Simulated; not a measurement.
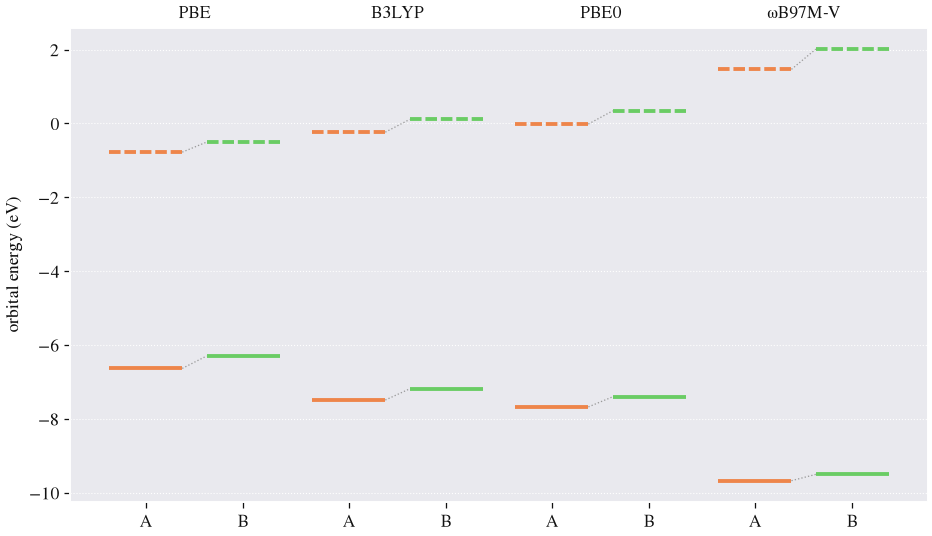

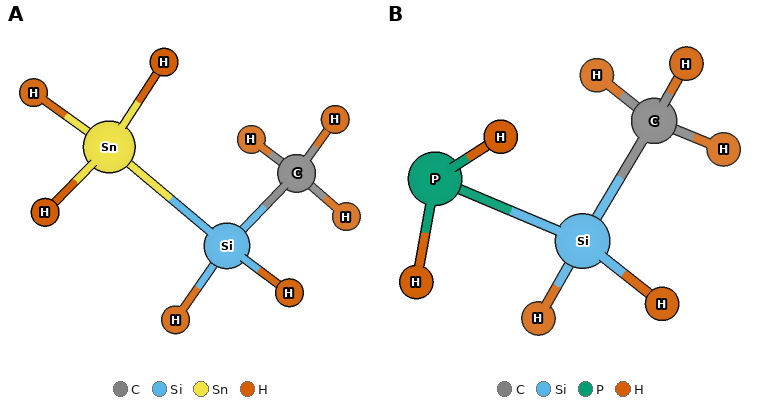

One change: A, CH₈SiSn (SMILES C[SiH2][SnH3]), becomes B, CH₇PSi (SMILES C[SiH2]P). SnH₃ on Si is replaced by PH₂. HOMO (solid) and LUMO (dashed) computed in def2-TZVPP at PBE0-D4/def2-TZVP geometries, both minima by their frequencies, gas phase. Empty levels above zero depend strongly on the basis.

What does the change do to HOMO and LUMO?

PBE: the HOMO rises by 0.34 eV, the LUMO rises by 0.27 eV, and the separation goes from 5.86 to 5.79 eV. B3LYP: the HOMO rises by 0.30 eV, the LUMO rises by 0.35 eV, and the separation goes from 7.25 to 7.30 eV. PBE0: the HOMO rises by 0.27 eV, the LUMO rises by 0.36 eV, and the separation goes from 7.66 to 7.74 eV. ωB97M-V: the HOMO rises by 0.17 eV, the LUMO rises by 0.55 eV, and the separation goes from 11.14 to 11.52 eV.

Do the functionals agree on the effect?

They agree on the direction for both levels; the HOMO shift lies between 0.17 and 0.34 eV and the LUMO shift between 0.27 and 0.55 eV, while the separations themselves differ by up to 5.7 eV between functionals.

Note: core potentials past krypton; spin-orbit coupling is left out, and with Sn it can shift these values.
